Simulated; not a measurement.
# AlGa2: from a guess to a relaxed structure, part 2 of 3

Where does this trial cell of AlGa2 go when cell and atoms are let free?

DFT PBE, scalar-relativistic, plane waves, PAW. The steps go on from the part before.

## (3) Coarse relaxation

Input file input.yaml:

```yaml
crystal:
  lattice:
    - [0.0, 2.80833073, 2.80833073]
    - [2.80833073, 0.0, 2.80833073]
    - [2.80833073, 2.80833073, 0.0]
  atoms:
    - { symbol: Al, position: [0.0, 0.0, 0.0] }
    - { symbol: Ga, position: [0.25, 0.25, 0.25] }
    - { symbol: Ga, position: [0.75, 0.75, 0.75] }
basis:
  ecutwfc: 420
kpoints:
  mp_grid: { grid: [6, 6, 6] }
hamiltonian:
  xc: pbe
scf:
  occupations: { method: gaussian, width: 0.1 }
  lower_state_search: "off"
output:
  forces: true
  stress: true
  eigenvalues: true
relax:
  adjacent_minimum: "off"
  f_tol: 0.04
  max_steps: 70
  cell: { stress_tol: 0.4 }
```

Run with:

```console
$ dft run input.yaml --threads 1 --pin off --max-ram 2560MiB --backend cpu --events-out ev --progress --plain --runs-dir out
```

Output:

```text
Warning: RAYON_NUM_THREADS=1 ignored (pool sized by the plan → 1); use --threads N
Engine: dft, x86_64-unknown-linux-gnu
Pseudopotentials: kind: paw
Pseudopotential: Al, paw, valence charge 3, recommended cutoff 420 eV (normal), Al.paw
Pseudopotential: Ga, paw, valence charge 13, recommended cutoff 420 eV (normal), Ga.paw
Functional definition: PBE
  parameter kappa = 0.804
  parameter beta = 0.06672455060314922
  exchange = pbe_x(kappa = kappa, mu = beta*pi^2/3)
  correlation = pbe_c(beta = beta)
Crystal: 3 atoms, lattice volume = 44.297 Å³
Basis set: ecut = 420 eV, 893 PW (Γ), exchange–correlation on 54×54×54 points (8 copies of the dense FFT grid, shifted against one another)
Bands: 19, of which v1, the nominal top of the filled ones, is band 15 counted from 1 (14 counted from 0)
Symmetry: 48 space group operations
Space group: Fm-3m (ITA 225), of the structure as read, at distance tolerance 3.5e-5 Å
k-points: 16 of 216
Non-local potential: Al, projectors of the file, l = 0: 2, l = 1: 2, l = 2: 1
Non-local potential: Ga, projectors of the file, l = 0: 2, l = 1: 2, l = 2: 3, l = 3: 1
PAW form: soft (Blöchl's): semilocal exchange-correlation on the pseudo side does not see the compensation charge
PAW one-centre angular grid: Al, 110 points (default); XC on 64 Gauss nodes
PAW one-centre angular grid: Ga, 590 points (default); XC on 64 Gauss nodes
Initial density: superposition of atomic densities (neutral atoms: chi_scale 0, normalization atom), corrected by the library's trained network
Initial wavefunctions: pseudopotential atomic-orbital guess
Functional: x = pbe(κ = 0.804, μ = 0.2195149727645171), c = pbe(β = 0.06672455060314922)
SCF iter   1: F=—  HF=-8102.119870 eV  |F-HF|=—  |Δ(HF+E_count)|=         —  Δρ=2.55e-3  dr2=4.59e-3  ethr=1.77e-3  ⟨swp⟩=5.2  Hψ=1428  notcnv=0
preconditioner: auto → none  [insulator: Δε(μ)=0.424 eV  Ē_g=16.328 eV  σ=0.100 eV  W_gap=0.80  n_scr=14 (ndim 8)  ℏωp=30.0 eV  f_vac=0.003  D(μ)=1.79/eV (n_scr^D=14)  ε∞_Penn≈4.4]
SCF iter   2: F=—  HF=-8102.117545 eV  |F-HF|=—  |Δ(HF+E_count)|=   2.32e-3  Δρ=2.03e-3  dr2=7.40e-4  ethr=1.58e-5  ⟨swp⟩=2.0  Hψ=658  notcnv=0
SCF iter   3: F=—  HF=-8102.117054 eV  |F-HF|=—  |Δ(HF+E_count)|=   4.92e-4  Δρ=6.17e-4  dr2=6.97e-5  ethr=2.55e-6  ⟨swp⟩=2.1  Hψ=483  notcnv=0
SCF iter   4: F=—  HF=-8102.117097 eV  |F-HF|=—  |Δ(HF+E_count)|=   4.33e-5  Δρ=1.45e-4  dr2=4.03e-6  ethr=2.40e-7  ⟨swp⟩=2.1  Hψ=521  notcnv=0
SCF iter   5: F=—  HF=-8102.117107 eV  |F-HF|=—  |Δ(HF+E_count)|=   9.53e-6  Δρ=6.35e-5  dr2=9.22e-7  ethr=1.39e-8  ⟨swp⟩=2.0  Hψ=533  notcnv=0
SCF iter   6: F=-8102.117106 eV  HF=-8102.117106 eV  |F-HF|=7.93e-8  |Δ(HF+E_count)|=   1.48e-7  Δρ=1.58e-5  dr2=6.18e-8  ethr=3.45e-10  ⟨swp⟩=4.2  Hψ=1418  notcnv=0
SCF 1 converged in 6 iterations: F = -8102.117106 eV  dr2 = 6.18e-8
relax step   1: F+E_penalty+E_count = -8102.11710635 eV  Δ(F+E_penalty+E_count) = +0.000e0 eV  max|allowed force component| = 1.002e-17 eV/Å  Δτ_max = 0.0000 Å  P = +32.872 GPa  Ω = 44.297 Å³  (6 SCF iters, dr2 threshold 1.00e-7 eV, accepted)
Crystal: 3 atoms, lattice volume = 51.096 Å³
Basis set: ecut = 420 eV, 965 PW (Γ), exchange–correlation on 54×54×54 points (8 copies of the dense FFT grid, shifted against one another)
Initial density: handed on by an earlier stage of this run
Initial wavefunctions: those handed on with the density
iter 1 solved again at ethr=1.13e-4 eV; its pass at ethr=3.10e-3 eV (dr2=3.27e-2 eV) is discarded
SCF iter   1: F=—  HF=-8103.036946 eV  |F-HF|=—  |Δ(HF+E_count)|=         —  Δρ=8.19e-3  dr2=3.30e-2  ethr=1.13e-4  ⟨swp⟩=1.1  Hψ=2146  notcnv=0
preconditioner: auto → LDOS  [insulator: Δε(μ)=0.131 eV  Ē_g=15.797 eV  σ=0.100 eV  W_gap=0.64  n_scr=14 (ndim 8)  ℏωp=28.0 eV  f_vac=0.019  D(μ)=1.68/eV (n_scr^D=14)  ε∞_Penn≈4.1  β→1.0]
SCF iter   2: F=—  HF=-8103.032416 eV  |F-HF|=—  |Δ(HF+E_count)|=   4.53e-3  Δρ=6.01e-3  dr2=9.71e-3  ethr=1.13e-4  ⟨swp⟩=2.0  Hψ=607  notcnv=0
SCF iter   3: F=—  HF=-8103.028120 eV  |F-HF|=—  |Δ(HF+E_count)|=   4.30e-3  Δρ=2.60e-3  dr2=2.33e-3  ethr=3.35e-5  ⟨swp⟩=3.0  Hψ=750  notcnv=0
SCF iter   4: F=—  HF=-8103.026277 eV  |F-HF|=—  |Δ(HF+E_count)|=   1.84e-3  Δρ=8.99e-4  dr2=3.32e-4  ethr=8.02e-6  ⟨swp⟩=2.4  Hψ=508  notcnv=0
SCF iter   5: F=—  HF=-8103.026139 eV  |F-HF|=—  |Δ(HF+E_count)|=   1.38e-4  Δρ=1.53e-4  dr2=1.04e-5  ethr=1.15e-6  ⟨swp⟩=2.0  Hψ=537  notcnv=0
SCF iter   6: F=—  HF=-8103.026047 eV  |F-HF|=—  |Δ(HF+E_count)|=   9.25e-5  Δρ=1.78e-5  dr2=1.40e-7  ethr=1.03e-9  ⟨swp⟩=5.1  Hψ=1806  notcnv=0
SCF iter   7: F=-8103.026047 eV  HF=-8103.026047 eV  |F-HF|=4.29e-10  |Δ(HF+E_count)|=   1.31e-8  Δρ=1.65e-6  dr2=1.29e-9  ethr=4.83e-10  ⟨swp⟩=2.9  Hψ=1299  notcnv=0
SCF 2 converged in 7 iterations: F = -8103.026047 eV  dr2 = 1.29e-9
relax step   2: F+E_penalty+E_count = -8103.02604667 eV  Δ(F+E_penalty+E_count) = -9.089e-1 eV  max|allowed force component| = 5.590e-17 eV/Å  Δτ_max = 0.0000 Å  P = +12.580 GPa  Ω = 51.096 Å³  energy of the carried Pulay correction = -2.831e-3 eV  (7 SCF iters, dr2 threshold 3.00e-7 eV, accepted)
Crystal: 3 atoms, lattice volume = 56.453 Å³
Basis set: ecut = 420 eV, 1067 PW (Γ), exchange–correlation on 54×54×54 points (8 copies of the dense FFT grid, shifted against one another)
iter 1 solved again at ethr=3.85e-5 eV; its pass at ethr=3.10e-3 eV (dr2=1.12e-2 eV) is discarded
SCF iter   1: F=—  HF=-8103.298276 eV  |F-HF|=—  |Δ(HF+E_count)|=         —  Δρ=4.37e-3  dr2=1.14e-2  ethr=3.85e-5  ⟨swp⟩=1.6  Hψ=2167  notcnv=0
preconditioner: auto → none  [insulator: Δε(μ)=0.260 eV  Ē_g=15.310 eV  σ=0.100 eV  W_gap=0.92  n_scr=14 (ndim 8)  ℏωp=26.6 eV  f_vac=0.019  D(μ)=0.51/eV (n_scr^D=0)  ε∞_Penn≈4.0]
SCF iter   2: F=—  HF=-8103.295349 eV  |F-HF|=—  |Δ(HF+E_count)|=   2.93e-3  Δρ=1.76e-3  dr2=1.42e-3  ethr=3.85e-5  ⟨swp⟩=2.0  Hψ=530  notcnv=0
SCF iter   3: F=—  HF=-8103.295144 eV  |F-HF|=—  |Δ(HF+E_count)|=   2.05e-4  Δρ=8.02e-4  dr2=3.47e-4  ethr=4.90e-6  ⟨swp⟩=2.0  Hψ=498  notcnv=0
SCF iter   4: F=—  HF=-8103.295066 eV  |F-HF|=—  |Δ(HF+E_count)|=   7.79e-5  Δρ=1.20e-4  dr2=7.14e-6  ethr=1.20e-6  ⟨swp⟩=2.0  Hψ=530  notcnv=0
SCF iter   5: F=—  HF=-8103.295007 eV  |F-HF|=—  |Δ(HF+E_count)|=   5.97e-5  Δρ=2.81e-5  dr2=3.52e-7  ethr=2.46e-8  ⟨swp⟩=2.3  Hψ=436  notcnv=0
SCF iter   6: F=-8103.295007 eV  HF=-8103.295007 eV  |F-HF|=2.38e-9  |Δ(HF+E_count)|=   2.81e-7  Δρ=3.34e-6  dr2=4.18e-9  ethr=1.03e-9  ⟨swp⟩=6.9  Hψ=1555  notcnv=0
SCF 3 converged in 6 iterations: F = -8103.295007 eV  dr2 = 4.18e-9
relax step   3: F+E_penalty+E_count = -8103.29500701 eV  Δ(F+E_penalty+E_count) = -2.690e-1 eV  max|allowed force component| = 6.014e-17 eV/Å  Δτ_max = 0.0000 Å  P = +4.136 GPa  Ω = 56.453 Å³  energy of the carried Pulay correction = -4.794e-3 eV  (6 SCF iters, dr2 threshold 3.00e-7 eV, accepted)
Crystal: 3 atoms, lattice volume = 59.505 Å³
Basis set: ecut = 420 eV, 1211 PW (Γ), exchange–correlation on 54×54×54 points (8 copies of the dense FFT grid, shifted against one another)
iter 1 solved again at ethr=8.81e-6 eV; its pass at ethr=3.10e-3 eV (dr2=2.55e-3 eV) is discarded
SCF iter   1: F=—  HF=-8103.336815 eV  |F-HF|=—  |Δ(HF+E_count)|=         —  Δρ=1.99e-3  dr2=2.93e-3  ethr=8.81e-6  ⟨swp⟩=2.0  Hψ=2122  notcnv=0
preconditioner: auto → LDOS  [insulator: Δε(μ)=0.171 eV  Ē_g=15.060 eV  σ=0.100 eV  W_gap=0.75  n_scr=14 (ndim 8)  ℏωp=25.9 eV  f_vac=0.019  D(μ)=1.06/eV (n_scr^D=8)  ε∞_Penn≈4.0  β→1.0]
SCF iter   2: F=—  HF=-8103.336174 eV  |F-HF|=—  |Δ(HF+E_count)|=   6.41e-4  Δρ=9.66e-4  dr2=3.79e-4  ethr=8.81e-6  ⟨swp⟩=2.0  Hψ=535  notcnv=0
SCF iter   3: F=—  HF=-8103.336167 eV  |F-HF|=—  |Δ(HF+E_count)|=   6.98e-6  Δρ=7.09e-4  dr2=1.73e-4  ethr=1.31e-6  ⟨swp⟩=3.8  Hψ=701  notcnv=0
SCF iter   4: F=—  HF=-8103.336012 eV  |F-HF|=—  |Δ(HF+E_count)|=   1.54e-4  Δρ=2.75e-4  dr2=2.94e-5  ethr=5.95e-7  ⟨swp⟩=2.0  Hψ=464  notcnv=0
SCF iter   5: F=—  HF=-8103.335968 eV  |F-HF|=—  |Δ(HF+E_count)|=   4.44e-5  Δρ=5.46e-5  dr2=9.41e-7  ethr=1.01e-7  ⟨swp⟩=2.0  Hψ=535  notcnv=0
SCF iter   6: F=-8103.335967 eV  HF=-8103.335967 eV  |F-HF|=3.36e-8  |Δ(HF+E_count)|=   7.10e-7  Δρ=5.92e-6  dr2=1.44e-8  ethr=1.03e-9  ⟨swp⟩=6.9  Hψ=1579  notcnv=0
SCF 4 converged in 6 iterations: F = -8103.335967 eV  dr2 = 1.44e-8
relax step   4: F+E_penalty+E_count = -8103.33596699 eV  Δ(F+E_penalty+E_count) = -4.096e-2 eV  max|allowed force component| = 6.476e-17 eV/Å  Δτ_max = 0.0000 Å  P = +0.383 GPa  Ω = 59.505 Å³  energy of the carried Pulay correction = -5.824e-3 eV  (6 SCF iters, dr2 threshold 3.00e-7 eV, accepted)
Basis set: ecut = 420 eV, 1211 PW (Γ), exchange–correlation on 60×60×60 points (8 copies of the dense FFT grid, shifted against one another)
Initial wavefunctions: pseudopotential atomic-orbital guess (no wavefunctions were taken with the density)
iter 1 solved again at ethr=1.07e-6 eV; its pass at ethr=3.10e-3 eV (dr2=3.10e-4 eV) is discarded
SCF iter   1: F=—  HF=-8103.324610 eV  |F-HF|=—  |Δ(HF+E_count)|=         —  Δρ=3.26e-3  dr2=2.10e-4  ethr=1.07e-6  ⟨swp⟩=2.3  Hψ=2090  notcnv=0
preconditioner: auto → LDOS  [insulator: Δε(μ)=0.176 eV  Ē_g=15.024 eV  σ=0.100 eV  W_gap=0.77  n_scr=14 (ndim 8)  ℏωp=25.9 eV  f_vac=0.015  D(μ)=1.03/eV (n_scr^D=8)  ε∞_Penn≈4.0  β→1.0]
SCF iter   2: F=—  HF=-8103.359612 eV  |F-HF|=—  |Δ(HF+E_count)|=   3.50e-2  Δρ=7.83e-4  dr2=2.33e-4  ethr=7.25e-7  ⟨swp⟩=2.1  Hψ=542  notcnv=0
SCF iter   3: F=—  HF=-8103.359107 eV  |F-HF|=—  |Δ(HF+E_count)|=   5.06e-4  Δρ=3.62e-4  dr2=2.29e-5  ethr=7.25e-7  ⟨swp⟩=2.0  Hψ=535  notcnv=0
SCF iter   4: F=—  HF=-8103.359376 eV  |F-HF|=—  |Δ(HF+E_count)|=   2.69e-4  Δρ=8.60e-5  dr2=1.99e-6  ethr=7.90e-8  ⟨swp⟩=2.0  Hψ=527  notcnv=0
SCF iter   5: F=—  HF=-8103.359399 eV  |F-HF|=—  |Δ(HF+E_count)|=   2.30e-5  Δρ=9.92e-6  dr2=5.89e-8  ethr=6.88e-9  ⟨swp⟩=2.6  Hψ=536  notcnv=0
SCF iter   6: F=-8103.359399 eV  HF=-8103.359399 eV  |F-HF|=5.64e-10  |Δ(HF+E_count)|=   1.83e-7  Δρ=7.45e-7  dr2=4.94e-10  ethr=6.62e-12  ⟨swp⟩=3.0  Hψ=1197  notcnv=0
SCF 5 converged in 6 iterations: F = -8103.359399 eV  dr2 = 4.94e-10
relax step   5: F+E_penalty+E_count = -8103.35939924 eV  Δ(F+E_penalty+E_count) = -2.343e-2 eV  max|allowed force component| = 6.245e-17 eV/Å  Δτ_max = 0.0000 Å  P = +1.071 GPa  Ω = 59.505 Å³  stress off target by 1.07e0 GPa  SCF on the basis re-selected at this cell (its energy is not comparable with the rows above)  (6 SCF iters)
basis re-selected at this cell: Δ(F+E_penalty+E_count) = -2.343e-2 eV, ΔP = +0.688 GPa vs the last step (what re-selecting the basis moved, of the pressure what is left beyond the Pulay correction that the steps carried, after the strain that the cell walked since its last selection, with what the two solves' SCF thresholds leave and, on support functions, any second-order correction that the steps lacked; it is no measure of the basis error at this ecutwfc). The dense FFT grid was sized anew with the basis: this SCF ran on 30×30×30 points, the steps before it on 27×27×27, so part of this shift can come from that change (see relax.cell in the input reference). This SCF's stress stands 1.07e0 GPa from its target on what of the cell is left free (relax.cell.stress_tol is 4.00e-1 GPa) and its largest allowed force component is 6.25e-17 eV/Å (relax.f_tol is 4.00e-2 eV/Å): not within both, so this SCF does not close the relaxation
Crystal: 3 atoms, lattice volume = 60.431 Å³
Basis set: ecut = 420 eV, 1243 PW (Γ), exchange–correlation on 60×60×60 points (8 copies of the dense FFT grid, shifted against one another)
iter 1 solved again at ethr=6.99e-7 eV; its pass at ethr=3.10e-3 eV (dr2=2.03e-4 eV) is discarded
SCF iter   1: F=—  HF=-8103.362856 eV  |F-HF|=—  |Δ(HF+E_count)|=         —  Δρ=5.42e-4  dr2=2.33e-4  ethr=6.99e-7  ⟨swp⟩=2.1  Hψ=1726  notcnv=0
preconditioner: auto → LDOS  [insulator: Δε(μ)=0.144 eV  Ē_g=14.966 eV  σ=0.100 eV  W_gap=0.67  n_scr=14 (ndim 8)  ℏωp=25.7 eV  f_vac=0.014  D(μ)=1.35/eV (n_scr^D=8)  ε∞_Penn≈4.0  β→1.0]
SCF iter   2: F=—  HF=-8103.362859 eV  |F-HF|=—  |Δ(HF+E_count)|=   3.48e-6  Δρ=3.77e-4  dr2=5.31e-5  ethr=6.99e-7  ⟨swp⟩=2.0  Hψ=535  notcnv=0
SCF iter   3: F=—  HF=-8103.362839 eV  |F-HF|=—  |Δ(HF+E_count)|=   1.98e-5  Δρ=2.10e-4  dr2=1.66e-5  ethr=1.83e-7  ⟨swp⟩=2.0  Hψ=535  notcnv=0
SCF iter   4: F=—  HF=-8103.362825 eV  |F-HF|=—  |Δ(HF+E_count)|=   1.41e-5  Δρ=8.65e-5  dr2=3.19e-6  ethr=5.73e-8  ⟨swp⟩=2.0  Hψ=464  notcnv=0
SCF iter   5: F=-8103.362823 eV  HF=-8103.362823 eV  |F-HF|=2.95e-7  |Δ(HF+E_count)|=   2.19e-6  Δρ=1.90e-5  dr2=1.41e-7  ethr=1.03e-9  ⟨swp⟩=3.0  Hψ=1252  notcnv=0
SCF 6 converged in 5 iterations: F = -8103.362823 eV  dr2 = 1.41e-7
relax step   6: F+E_penalty+E_count = -8103.36282286 eV  Δ(F+E_penalty+E_count) = -3.424e-3 eV  max|allowed force component| = 8.789e-17 eV/Å  Δτ_max = 0.0000 Å  P = +0.227 GPa  Ω = 60.431 Å³  energy of the carried Pulay correction = -2.807e-4 eV  (5 SCF iters, dr2 threshold 3.00e-7 eV, accepted)
iter 1 solved again at ethr=4.48e-7 eV; its pass at ethr=3.10e-3 eV (dr2=1.30e-4 eV) is discarded
SCF iter   1: F=—  HF=-8103.362698 eV  |F-HF|=—  |Δ(HF+E_count)|=         —  Δρ=2.23e-4  dr2=8.81e-7  ethr=4.48e-7  ⟨swp⟩=2.4  Hψ=2098  notcnv=0
preconditioner: auto → LDOS  [insulator: Δε(μ)=0.144 eV  Ē_g=14.954 eV  σ=0.100 eV  W_gap=0.67  n_scr=14 (ndim 8)  ℏωp=25.7 eV  f_vac=0.014  D(μ)=1.35/eV (n_scr^D=8)  ε∞_Penn≈4.0  β→1.0]
SCF iter   2: F=—  HF=-8103.363118 eV  |F-HF|=—  |Δ(HF+E_count)|=   4.21e-4  Δρ=9.48e-6  dr2=6.19e-8  ethr=3.04e-9  ⟨swp⟩=2.8  Hψ=562  notcnv=0
SCF iter   3: F=—  HF=-8103.363118 eV  |F-HF|=—  |Δ(HF+E_count)|=   1.97e-8  Δρ=1.09e-5  dr2=3.98e-8  ethr=2.13e-10  ⟨swp⟩=2.1  Hψ=545  notcnv=0
SCF iter   4: F=—  HF=-8103.363118 eV  |F-HF|=—  |Δ(HF+E_count)|=   3.53e-8  Δρ=1.64e-6  dr2=1.98e-9  ethr=1.37e-10  ⟨swp⟩=2.0  Hψ=535  notcnv=0
SCF iter   5: F=-8103.363118 eV  HF=-8103.363118 eV  |F-HF|=1.16e-10  |Δ(HF+E_count)|=  5.22e-10  Δρ=2.88e-7  dr2=4.36e-11  ethr=6.62e-12  ⟨swp⟩=4.1  Hψ=1072  notcnv=0
SCF 7 converged in 5 iterations: F = -8103.363118 eV  dr2 = 4.36e-11
relax step   7: F+E_penalty+E_count = -8103.36311833 eV  Δ(F+E_penalty+E_count) = -2.955e-4 eV  max|allowed force component| = 8.789e-17 eV/Å  Δτ_max = 0.0000 Å  P = +0.222 GPa  Ω = 60.431 Å³  stress off target by 2.22e-1 GPa  SCF on the basis re-selected at this cell (its energy is not comparable with the rows above)  (5 SCF iters)
basis re-selected at this cell: Δ(F+E_penalty+E_count) = -2.955e-4 eV, ΔP = -0.006 GPa vs the last step (what re-selecting the basis moved, of the pressure what is left beyond the Pulay correction that the steps carried, after the strain that the cell walked since its last selection, with what the two solves' SCF thresholds leave and, on support functions, any second-order correction that the steps lacked; it is no measure of the basis error at this ecutwfc). This SCF's stress stands 2.22e-1 GPa from its target on what of the cell is left free (relax.cell.stress_tol is 4.00e-1 GPa) and its largest allowed force component is 8.79e-17 eV/Å (relax.f_tol is 4.00e-2 eV/Å): within both
SCF converged after 5 iterations
Free energy (F): -8103.363118 eV
Harris-Foulkes:  -8103.363118 eV  (|F-HF|=1.16e-10)
Internal energy: -8103.356382 eV  (E = F + TS)
E sigma→0 (E₀):  -8103.359750 eV
Entropy (-TS):   -0.006736 eV (-2.245 meV/atom)
Fermi energy:    7.635070 eV
--- Per-component energies (eV) ---
  E_band       = -110.592645
  E_kinetic    = 251.685302
  E_local      = -4111.162852  (includes V_loc(G=0)·N_el)
  E_nonlocal   = 854.904433
  E_hartree    = 1927.014154
  E_xc         = -177.827162
  E_vxc        = -144.423715  (∫ρ·V_xc dr)
  E_paw        = -4438.853202  (= ΣΔE_a)
  E_vpaw       = -815.624366  (= ΣTr[D̂ρ^β])
  E_aug_tail   = -0.000231  (compensation charges beyond the density's cutoff)
  E_ewald      = -2409.116825
  E_smearing   = -0.006736  (= −TS)
  E_closure    = -0.000000  (closes the sum)
  Σ components = -8103.363118   (vs F -8103.363118, Δ=0.00e0)
--- Forces (eV/Å), atoms counted from 1 ---
  atom   1  Al    -0.00000000     0.00000000     0.00000000
  atom   2  Ga     0.00000000     0.00000000     0.00000000
  atom   3  Ga    -0.00000000    -0.00000000    -0.00000000
  max |Σ_I F_I| component: 1.45e-19 eV/Å
--- Stress (GPa, compression-positive) ---
        0.221709      -0.000000      -0.000000
       -0.000000       0.221709      -0.000000
       -0.000000       0.000000       0.221709
  P = ⅓ Tr σ = 0.2217 GPa (2.217 kbar)
--- Band table (eV; the first three rows and the last of 16) ---
  k-point 0: bands = ["-7.1785", "-7.1785", "-7.1413", "-7.1413", "-7.1413", "-6.9997", "-6.9997", "-6.9997", "-6.9168", "-6.9168", "-2.7714", "6.9632", "7.9472", "7.9472", "7.9472", "9.2347", "9.2347", "9.2347", "11.2117"]
  k-point 1: bands = ["-7.1623", "-7.1623", "-7.1344", "-7.1297", "-7.1297", "-7.0080", "-7.0072", "-7.0072", "-6.9351", "-6.9351", "-2.4576", "4.8434", "7.5843", "7.5843", "7.7851", "9.5434", "9.5434", "10.0838", "12.6230"]
  k-point 2: bands = ["-7.1179", "-7.1179", "-7.1133", "-7.0993", "-7.0993", "-7.0322", "-7.0288", "-7.0288", "-6.9844", "-6.9844", "-1.5262", "2.2679", "7.2640", "7.2640", "7.2695", "9.1427", "9.1427", "10.3797", "13.6619"]
  k-point 15: bands = ["-7.1450", "-7.1380", "-7.1071", "-7.0848", "-7.0573", "-7.0529", "-7.0366", "-7.0164", "-7.0073", "-6.9557", "0.8863", "1.8570", "2.1007", "4.2773", "7.3789", "10.1885", "11.0339", "13.5407", "14.4461"]
--- Relaxed structure (5 steps of the walk, 5 accepted, 2 SCFs on fresh bases) ---
  F+E_penalty+E_count = -8103.36311833 eV   max|allowed force component| = 8.789e-17 eV/Å   (the final SCF, on the basis selected at the relaxed cell)
  cell:  # Å, volume = 60.4313 Å³
    - [2.5731628766122722e-33, 3.1146597374620177, 3.1146597374620177]
    - [3.1146597374620177, 1.6050421903621107e-33, 3.1146597374620177]
    - [3.1146597374620177, 3.1146597374620177, 6.623983642764265e-34]
  atoms:
    - { symbol: Al, position: [-4.38171967526055e-34, 4.100684516541465e-34, 2.927675972725834e-34] }
    - { symbol: Ga, position: [0.25, 0.25, 0.25] }
    - { symbol: Ga, position: [0.75, 0.75, 0.75] }
```

Wall time 7.7 s (1 thread of AMD EPYC 7R43 (Zen 3), shared host); peak memory 0.38 GiB.

Step by step:

```csv
step,E - E(step 1) (eV/cell),largest force component (eV/Å),pressure (GPa),volume (Å³)
1,0.0000,0.0000,32.87,44.30
2,-0.9089,0.0000,12.58,51.10
3,-1.1779,0.0000,4.14,56.45
4,-1.2189,0.0000,0.38,59.51
5,-1.2423,0.0000,1.07,59.51
6,-1.2457,0.0000,0.23,60.43
7,-1.2460,0.0000,0.22,60.43
```

Step 1 is the start. Steps 5, 7 each repeat the geometry before them on a plane-wave basis chosen anew, so the energy can jump there without any move.

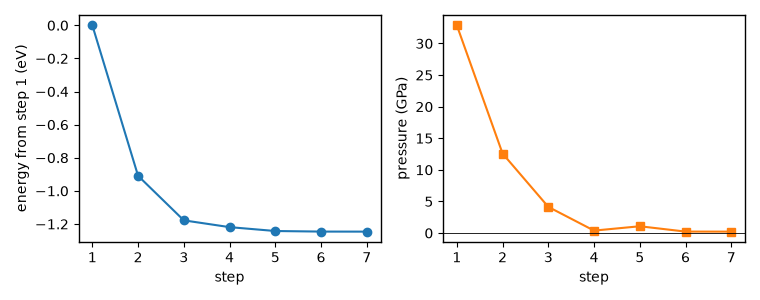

Energy and pressure along the relaxation.

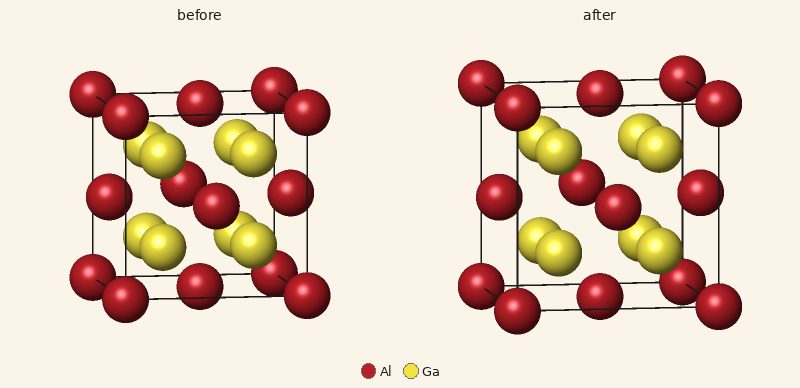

The structure before (left) and after (right) the relaxation, drawn at the same scale.

Lengths and angles in the start's conventional setting:

|  | before | after | change |
| --- | --- | --- | --- |
| a (Å) | 5.617 | 6.229 | +10.9 % |
| b (Å) | 5.617 | 6.229 | +10.9 % |
| c (Å) | 5.617 | 6.229 | +10.9 % |
| volume (Å³/atom) | 14.77 | 20.14 | +36.4 % |
| shortest distance (Å) | 2.432 | 2.697 | +10.9 % |
| space group (0.01 Å) | Fm-3m | Fm-3m | same |

Forces and stress were held to the start's 48 operations: a distortion of lower symmetry was not tested.

[end of part 2 of 3]
